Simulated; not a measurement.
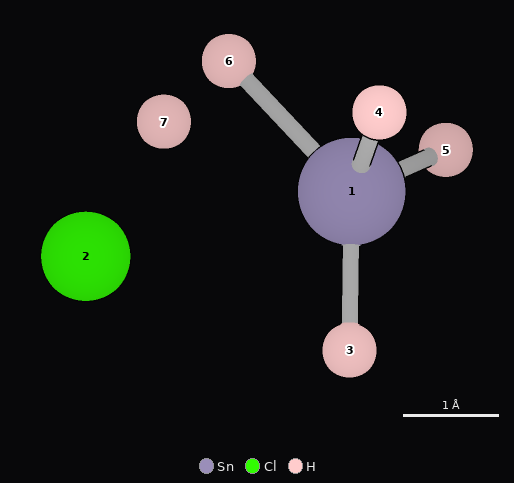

*The input geometry (ball-and-stick view, seen at a tilt; atoms are numbered from 1 in the order of the input). Sticks mark near contacts.*

Bond lengths as drawn: H–Sn 1.69 to 1.96 Å.

## Molecular dynamics, with input and output: SnH$_{5}$Cl (part 1 of 3)

The run: molecular dynamics of SnH$_{5}$Cl. Method and program: RHF/def2-SVP.

It belongs to a series of runs on one base structure; here: dynamics from the highest image of the converged band. Figures and captions count atoms from 1; the log counts them from 0 in places.

### The program's output
```
Engine: dft, aarch64-unknown-linux-gnu
Functional definition: HF
  exchange = exact_x
  correlation = 0
813 factors; integrals over basis functions are off by at most 3.6e-4 eV
mean field evaluation 1: about -18380.0988 eV, gradient 1.7e1 eV
mean field evaluation 2: about -18380.1028 eV, gradient 1.7e1 eV
mean field evaluation 4: about -18381.2871 eV, gradient 1.3e0 eV
mean field evaluation 8: about -18381.2954 eV, gradient 2.1e-4 eV
mean field -18381.29543061 eV, -675.5001477852 hartree, gradient 1.3e-5 eV, S^2 0.000000; 0 other end points of the search recorded, 0 dependent functions left out
the calculation of the forces begins
reference -18381.29543061 eV, -675.5001477852 hartree; 22, 22 occupied and 47, 47 virtual orbitals, 813 factors
md step     0: t =     0.00 fs  T =   300.0 K  F+E_penalty+E_count = -18381.29543061 eV  E_kin = 0.193890 eV  conserved = -18381.10154061 eV  (25 SCF iters)
these checks for a lower state are left out or cut short: starts, cluster_reference, orbital_swaps, neighbouring_geometries, increment
813 factors; integrals over basis functions are off by at most 3.6e-4 eV
mean field evaluation 16: about -18381.2926 eV, gradient 2.4e-5 eV
mean field -18381.29260866 eV, -675.5000440806 hartree, gradient 2.4e-5 eV, S^2 0.000000; 0 other end points of the search recorded, 0 dependent functions left out
the calculation of the forces begins
reference -18381.29260866 eV, -675.5000440806 hartree; 22, 22 occupied and 47, 47 virtual orbitals, 813 factors
md step     1: t =     0.50 fs  T =   295.7 K  F+E_penalty+E_count = -18381.29260866 eV  E_kin = 0.191096 eV  conserved = -18381.10151225 eV  (25 SCF iters)
[... from here on the SCF iterations and repeated set-up lines of each step are left out, up to the last step ...]
md step     2: t =     1.00 fs  T =   282.8 K  F+E_penalty+E_count = -18381.28421750 eV  E_kin = 0.182768 eV  conserved = -18381.10144969 eV  (25 SCF iters)
md step     3: t =     1.50 fs  T =   262.8 K  F+E_penalty+E_count = -18381.27120106 eV  E_kin = 0.169839 eV  conserved = -18381.10136201 eV  (25 SCF iters)
md step     4: t =     2.00 fs  T =   237.7 K  F+E_penalty+E_count = -18381.25490601 eV  E_kin = 0.153646 eV  conserved = -18381.10126036 eV  (26 SCF iters)
md step     5: t =     2.50 fs  T =   210.0 K  F+E_penalty+E_count = -18381.23691025 eV  E_kin = 0.135754 eV  conserved = -18381.10115611 eV  (25 SCF iters)
md step     6: t =     3.00 fs  T =   182.2 K  F+E_penalty+E_count = -18381.21884529 eV  E_kin = 0.117786 eV  conserved = -18381.10105918 eV  (26 SCF iters)
md step     7: t =     3.50 fs  T =   156.7 K  F+E_penalty+E_count = -18381.20223788 eV  E_kin = 0.101261 eV  conserved = -18381.10097724 eV  (26 SCF iters)
md step     8: t =     4.00 fs  T =   135.3 K  F+E_penalty+E_count = -18381.18838542 eV  E_kin = 0.087470 eV  conserved = -18381.10091530 eV  (26 SCF iters)
md step     9: t =     4.50 fs  T =   119.8 K  F+E_penalty+E_count = -18381.17827252 eV  E_kin = 0.077397 eV  conserved = -18381.10087573 eV  (26 SCF iters)
md step    10: t =     5.00 fs  T =   110.9 K  F+E_penalty+E_count = -18381.17253032 eV  E_kin = 0.071672 eV  conserved = -18381.10085842 eV  (26 SCF iters)
md step    11: t =     5.50 fs  T =   109.2 K  F+E_penalty+E_count = -18381.17143680 eV  E_kin = 0.070576 eV  conserved = -18381.10086104 eV  (27 SCF iters)
md step    12: t =     6.00 fs  T =   114.6 K  F+E_penalty+E_count = -18381.17495377 eV  E_kin = 0.074074 eV  conserved = -18381.10087933 eV  (26 SCF iters)
md step    13: t =     6.50 fs  T =   126.7 K  F+E_penalty+E_count = -18381.18279341 eV  E_kin = 0.081885 eV  conserved = -18381.10090793 eV  (26 SCF iters)
md step    14: t =     7.00 fs  T =   144.8 K  F+E_penalty+E_count = -18381.19450366 eV  E_kin = 0.093563 eV  conserved = -18381.10094112 eV  (26 SCF iters)
md step    15: t =     7.50 fs  T =   168.0 K  F+E_penalty+E_count = -18381.20956025 eV  E_kin = 0.108587 eV  conserved = -18381.10097352 eV  (25 SCF iters)
md step    16: t =     8.00 fs  T =   195.7 K  F+E_penalty+E_count = -18381.22745356 eV  E_kin = 0.126453 eV  conserved = -18381.10100100 eV  (26 SCF iters)
md step    17: t =     8.50 fs  T =   227.0 K  F+E_penalty+E_count = -18381.24775839 eV  E_kin = 0.146738 eV  conserved = -18381.10102084 eV  (25 SCF iters)
md step    18: t =     9.00 fs  T =   261.7 K  F+E_penalty+E_count = -18381.27018016 eV  E_kin = 0.169148 eV  conserved = -18381.10103214 eV  (25 SCF iters)
md step    19: t =     9.50 fs  T =   299.5 K  F+E_penalty+E_count = -18381.29457278 eV  E_kin = 0.193537 eV  conserved = -18381.10103565 eV  (27 SCF iters)
md step    20: t =    10.00 fs  T =   340.2 K  F+E_penalty+E_count = -18381.32092957 eV  E_kin = 0.219896 eV  conserved = -18381.10103312 eV  (26 SCF iters)
md step    21: t =    10.50 fs  T =   384.2 K  F+E_penalty+E_count = -18381.34935433 eV  E_kin = 0.248327 eV  conserved = -18381.10102686 eV  (25 SCF iters)
md step    22: t =    11.00 fs  T =   431.7 K  F+E_penalty+E_count = -18381.38002287 eV  E_kin = 0.279004 eV  conserved = -18381.10101917 eV  (25 SCF iters)
md step    23: t =    11.50 fs  T =   483.0 K  F+E_penalty+E_count = -18381.41314543 eV  E_kin = 0.312134 eV  conserved = -18381.10101112 eV  (25 SCF iters)
md step    24: t =    12.00 fs  T =   538.4 K  F+E_penalty+E_count = -18381.44893967 eV  E_kin = 0.347936 eV  conserved = -18381.10100398 eV  (25 SCF iters)
md step    25: t =    12.50 fs  T =   598.2 K  F+E_penalty+E_count = -18381.48760654 eV  E_kin = 0.386607 eV  conserved = -18381.10099923 eV  (25 SCF iters)
md step    26: t =    13.00 fs  T =   662.7 K  F+E_penalty+E_count = -18381.52929996 eV  E_kin = 0.428300 eV  conserved = -18381.10099975 eV  (25 SCF iters)
md step    27: t =    13.50 fs  T =   732.0 K  F+E_penalty+E_count = -18381.57407947 eV  E_kin = 0.473070 eV  conserved = -18381.10100989 eV  (25 SCF iters)
md step    28: t =    14.00 fs  T =   805.9 K  F+E_penalty+E_count = -18381.62185346 eV  E_kin = 0.520822 eV  conserved = -18381.10103168 eV  (25 SCF iters)
md step    29: t =    14.50 fs  T =   883.9 K  F+E_penalty+E_count = -18381.67235026 eV  E_kin = 0.571287 eV  conserved = -18381.10106345 eV  (25 SCF iters)
md step    30: t =    15.00 fs  T =   965.6 K  F+E_penalty+E_count = -18381.72514790 eV  E_kin = 0.624049 eV  conserved = -18381.10109881 eV  (25 SCF iters)
md step    31: t =    15.50 fs  T =  1050.0 K  F+E_penalty+E_count = -18381.77976903 eV  E_kin = 0.678639 eV  conserved = -18381.10112978 eV  (25 SCF iters)
md step    32: t =    16.00 fs  T =  1136.7 K  F+E_penalty+E_count = -18381.83579714 eV  E_kin = 0.734646 eV  conserved = -18381.10115109 eV  (25 SCF iters)
md step    33: t =    16.50 fs  T =  1225.1 K  F+E_penalty+E_count = -18381.89295078 eV  E_kin = 0.791788 eV  conserved = -18381.10116322 eV  (25 SCF iters)
md step    34: t =    17.00 fs  T =  1315.0 K  F+E_penalty+E_count = -18381.95107510 eV  E_kin = 0.849904 eV  conserved = -18381.10117141 eV  (25 SCF iters)
md step    35: t =    17.50 fs  T =  1406.3 K  F+E_penalty+E_count = -18382.01006404 eV  E_kin = 0.908882 eV  conserved = -18381.10118164 eV  (25 SCF iters)
md step    36: t =    18.00 fs  T =  1498.6 K  F+E_penalty+E_count = -18382.06977142 eV  E_kin = 0.968575 eV  conserved = -18381.10119626 eV  (25 SCF iters)
md step    37: t =    18.50 fs  T =  1591.8 K  F+E_penalty+E_count = -18382.12997607 eV  E_kin = 1.028763 eV  conserved = -18381.10121336 eV  (25 SCF iters)
md step    38: t =    19.00 fs  T =  1685.3 K  F+E_penalty+E_count = -18382.19042198 eV  E_kin = 1.089195 eV  conserved = -18381.10122694 eV  (25 SCF iters)
md step    39: t =    19.50 fs  T =  1778.8 K  F+E_penalty+E_count = -18382.25090334 eV  E_kin = 1.149669 eV  conserved = -18381.10123399 eV  (25 SCF iters)
md step    40: t =    20.00 fs  T =  1872.3 K  F+E_penalty+E_count = -18382.31130510 eV  E_kin = 1.210067 eV  conserved = -18381.10123845 eV  (25 SCF iters)
md step    41: t =    20.50 fs  T =  1965.5 K  F+E_penalty+E_count = -18382.37153459 eV  E_kin = 1.270283 eV  conserved = -18381.10125119 eV  (27 SCF iters)
md step    42: t =    21.00 fs  T =  2058.0 K  F+E_penalty+E_count = -18382.43135794 eV  E_kin = 1.330077 eV  conserved = -18381.10128136 eV  (25 SCF iters)
md step    43: t =    21.50 fs  T =  2149.1 K  F+E_penalty+E_count = -18382.49026095 eV  E_kin = 1.388932 eV  conserved = -18381.10132879 eV  (25 SCF iters)
md step    44: t =    22.00 fs  T =  2237.5 K  F+E_penalty+E_count = -18382.54746068 eV  E_kin = 1.446080 eV  conserved = -18381.10138114 eV  (26 SCF iters)
md step    45: t =    22.50 fs  T =  2321.9 K  F+E_penalty+E_count = -18382.60209742 eV  E_kin = 1.500676 eV  conserved = -18381.10142163 eV  (25 SCF iters)
md step    46: t =    23.00 fs  T =  2401.4 K  F+E_penalty+E_count = -18382.65349400 eV  E_kin = 1.552054 eV  conserved = -18381.10143960 eV  (25 SCF iters)
md step    47: t =    23.50 fs  T =  2475.5 K  F+E_penalty+E_count = -18382.70132389 eV  E_kin = 1.599888 eV  conserved = -18381.10143543 eV  (25 SCF iters)
md step    48: t =    24.00 fs  T =  2544.0 K  F+E_penalty+E_count = -18382.74560564 eV  E_kin = 1.644187 eV  conserved = -18381.10141839 eV  (25 SCF iters)
md step    49: t =    24.50 fs  T =  2607.4 K  F+E_penalty+E_count = -18382.78655965 eV  E_kin = 1.685160 eV  conserved = -18381.10139926 eV  (25 SCF iters)
md step    50: t =    25.00 fs  T =  2666.0 K  F+E_penalty+E_count = -18382.82444344 eV  E_kin = 1.723056 eV  conserved = -18381.10138762 eV  (25 SCF iters)
md step    51: t =    25.50 fs  T =  2720.2 K  F+E_penalty+E_count = -18382.85944501 eV  E_kin = 1.758072 eV  conserved = -18381.10137302 eV  (25 SCF iters)
md step    52: t =    26.00 fs  T =  2770.2 K  F+E_penalty+E_count = -18382.89173768 eV  E_kin = 1.790385 eV  conserved = -18381.10135219 eV  (25 SCF iters)
md step    53: t =    26.50 fs  T =  2816.4 K  F+E_penalty+E_count = -18382.92157498 eV  E_kin = 1.820256 eV  conserved = -18381.10131931 eV  (26 SCF iters)
md step    54: t =    27.00 fs  T =  2859.5 K  F+E_penalty+E_count = -18382.94939759 eV  E_kin = 1.848113 eV  conserved = -18381.10128444 eV  (26 SCF iters)
md step    55: t =    27.50 fs  T =  2900.4 K  F+E_penalty+E_count = -18382.97578291 eV  E_kin = 1.874543 eV  conserved = -18381.10123986 eV  (26 SCF iters)
md step    56: t =    28.00 fs  T =  2940.0 K  F+E_penalty+E_count = -18383.00135195 eV  E_kin = 1.900144 eV  conserved = -18381.10120810 eV  (26 SCF iters)
md step    57: t =    28.50 fs  T =  2979.0 K  F+E_penalty+E_count = -18383.02653750 eV  E_kin = 1.925341 eV  conserved = -18381.10119687 eV  (26 SCF iters)
md step    58: t =    29.00 fs  T =  3017.6 K  F+E_penalty+E_count = -18383.05148039 eV  E_kin = 1.950278 eV  conserved = -18381.10120282 eV  (26 SCF iters)
md step    59: t =    29.50 fs  T =  3055.6 K  F+E_penalty+E_count = -18383.07607911 eV  E_kin = 1.974865 eV  conserved = -18381.10121458 eV  (26 SCF iters)
md step    60: t =    30.00 fs  T =  3092.9 K  F+E_penalty+E_count = -18383.10015703 eV  E_kin = 1.998936 eV  conserved = -18381.10122113 eV  (26 SCF iters)
md step    61: t =    30.50 fs  T =  3129.2 K  F+E_penalty+E_count = -18383.12362191 eV  E_kin = 2.022403 eV  conserved = -18381.10121869 eV  (26 SCF iters)
md step    62: t =    31.00 fs  T =  3164.6 K  F+E_penalty+E_count = -18383.14651528 eV  E_kin = 2.045304 eV  conserved = -18381.10121129 eV  (26 SCF iters)
md step    63: t =    31.50 fs  T =  3199.3 K  F+E_penalty+E_count = -18383.16894365 eV  E_kin = 2.067738 eV  conserved = -18381.10120611 eV  (26 SCF iters)
md step    64: t =    32.00 fs  T =  3233.4 K  F+E_penalty+E_count = -18383.19096458 eV  E_kin = 2.089758 eV  conserved = -18381.10120655 eV  (25 SCF iters)
md step    65: t =    32.50 fs  T =  3266.8 K  F+E_penalty+E_count = -18383.21252392 eV  E_kin = 2.111314 eV  conserved = -18381.10121018 eV  (27 SCF iters)
md step    66: t =    33.00 fs  T =  3299.2 K  F+E_penalty+E_count = -18383.23349489 eV  E_kin = 2.132285 eV  conserved = -18381.10120950 eV  (27 SCF iters)
md step    67: t =    33.50 fs  T =  3330.7 K  F+E_penalty+E_count = -18383.25380425 eV  E_kin = 2.152608 eV  conserved = -18381.10119582 eV  (26 SCF iters)
md step    68: t =    34.00 fs  T =  3361.3 K  F+E_penalty+E_count = -18383.27357082 eV  E_kin = 2.172404 eV  conserved = -18381.10116687 eV  (27 SCF iters)
md step    69: t =    34.50 fs  T =  3391.6 K  F+E_penalty+E_count = -18383.29315178 eV  E_kin = 2.192022 eV  conserved = -18381.10112935 eV  (27 SCF iters)
md step    70: t =    35.00 fs  T =  3422.5 K  F+E_penalty+E_count = -18383.31304465 eV  E_kin = 2.211946 eV  conserved = -18381.10109824 eV  (27 SCF iters)
md step    71: t =    35.50 fs  T =  3454.4 K  F+E_penalty+E_count = -18383.33367717 eV  E_kin = 2.232591 eV  conserved = -18381.10108637 eV  (26 SCF iters)
md step    72: t =    36.00 fs  T =  3487.7 K  F+E_penalty+E_count = -18383.35521694 eV  E_kin = 2.254120 eV  conserved = -18381.10109700 eV  (26 SCF iters)
md step    73: t =    36.50 fs  T =  3522.2 K  F+E_penalty+E_count = -18383.37751438 eV  E_kin = 2.276398 eV  conserved = -18381.10111650 eV  (26 SCF iters)
md step    74: t =    37.00 fs  T =  3557.3 K  F+E_penalty+E_count = -18383.40023543 eV  E_kin = 2.299090 eV  conserved = -18381.10114493 eV  (27 SCF iters)
md step    75: t =    37.50 fs  T =  3592.5 K  F+E_penalty+E_count = -18383.42300027 eV  E_kin = 2.321832 eV  conserved = -18381.10116790 eV  (27 SCF iters)
md step    76: t =    38.00 fs  T =  3627.3 K  F+E_penalty+E_count = -18383.44552282 eV  E_kin = 2.344337 eV  conserved = -18381.10118538 eV  (27 SCF iters)
md step    77: t =    38.50 fs  T =  3661.4 K  F+E_penalty+E_count = -18383.46759559 eV  E_kin = 2.366392 eV  conserved = -18381.10120346 eV  (26 SCF iters)
md step    78: t =    39.00 fs  T =  3694.5 K  F+E_penalty+E_count = -18383.48899292 eV  E_kin = 2.387766 eV  conserved = -18381.10122735 eV  (26 SCF iters)
md step    79: t =    39.50 fs  T =  3726.0 K  F+E_penalty+E_count = -18383.50938039 eV  E_kin = 2.408123 eV  conserved = -18381.10125751 eV  (27 SCF iters)
md step    80: t =    40.00 fs  T =  3755.3 K  F+E_penalty+E_count = -18383.52830655 eV  E_kin = 2.427019 eV  conserved = -18381.10128757 eV  (26 SCF iters)
md step    81: t =    40.50 fs  T =  3781.5 K  F+E_penalty+E_count = -18383.54530287 eV  E_kin = 2.443995 eV  conserved = -18381.10130793 eV  (26 SCF iters)
md step    82: t =    41.00 fs  T =  3804.3 K  F+E_penalty+E_count = -18383.56004177 eV  E_kin = 2.458731 eV  conserved = -18381.10131076 eV  (26 SCF iters)
md step    83: t =    41.50 fs  T =  3823.6 K  F+E_penalty+E_count = -18383.57246071 eV  E_kin = 2.471164 eV  conserved = -18381.10129664 eV  (26 SCF iters)
md step    84: t =    42.00 fs  T =  3839.5 K  F+E_penalty+E_count = -18383.58276059 eV  E_kin = 2.481485 eV  conserved = -18381.10127551 eV  (26 SCF iters)
md step    85: t =    42.50 fs  T =  3852.7 K  F+E_penalty+E_count = -18383.59126348 eV  E_kin = 2.490002 eV  conserved = -18381.10126100 eV  (26 SCF iters)
md step    86: t =    43.00 fs  T =  3863.5 K  F+E_penalty+E_count = -18383.59821344 eV  E_kin = 2.496952 eV  conserved = -18381.10126152 eV  (26 SCF iters)
md step    87: t =    43.50 fs  T =  3871.9 K  F+E_penalty+E_count = -18383.60364878 eV  E_kin = 2.502377 eV  conserved = -18381.10127160 eV  (26 SCF iters)
md step    88: t =    44.00 fs  T =  3877.7 K  F+E_penalty+E_count = -18383.60744084 eV  E_kin = 2.506152 eV  conserved = -18381.10128875 eV  (25 SCF iters)
md step    89: t =    44.50 fs  T =  3880.7 K  F+E_penalty+E_count = -18383.60940399 eV  E_kin = 2.508103 eV  conserved = -18381.10130145 eV  (25 SCF iters)
md step    90: t =    45.00 fs  T =  3880.7 K  F+E_penalty+E_count = -18383.60942375 eV  E_kin = 2.508115 eV  conserved = -18381.10130905 eV  (26 SCF iters)
md step    91: t =    45.50 fs  T =  3877.7 K  F+E_penalty+E_count = -18383.60745807 eV  E_kin = 2.506140 eV  conserved = -18381.10131796 eV  (26 SCF iters)
md step    92: t =    46.00 fs  T =  3871.4 K  F+E_penalty+E_count = -18383.60343537 eV  E_kin = 2.502100 eV  conserved = -18381.10133552 eV  (26 SCF iters)
md step    93: t =    46.50 fs  T =  3861.6 K  F+E_penalty+E_count = -18383.59713107 eV  E_kin = 2.495766 eV  conserved = -18381.10136523 eV  (25 SCF iters)
md step    94: t =    47.00 fs  T =  3847.6 K  F+E_penalty+E_count = -18383.58811579 eV  E_kin = 2.486714 eV  conserved = -18381.10140202 eV  (26 SCF iters)
md step    95: t =    47.50 fs  T =  3828.6 K  F+E_penalty+E_count = -18383.57583407 eV  E_kin = 2.474400 eV  conserved = -18381.10143456 eV  (26 SCF iters)
md step    96: t =    48.00 fs  T =  3803.7 K  F+E_penalty+E_count = -18383.55978815 eV  E_kin = 2.458338 eV  conserved = -18381.10144980 eV  (26 SCF iters)
```

The run behind this (7 atoms in its input) took 3.9 min of wall time on one thread of Arm Neoverse V1, with a peak memory of 0.12 GiB. Command: `dft run input.yaml --threads 1 --pin off --max-ram 2048MiB --backend cpu --events-out ev --progress --plain --runs-dir out`. The host was shared with other jobs. The program was a development build.
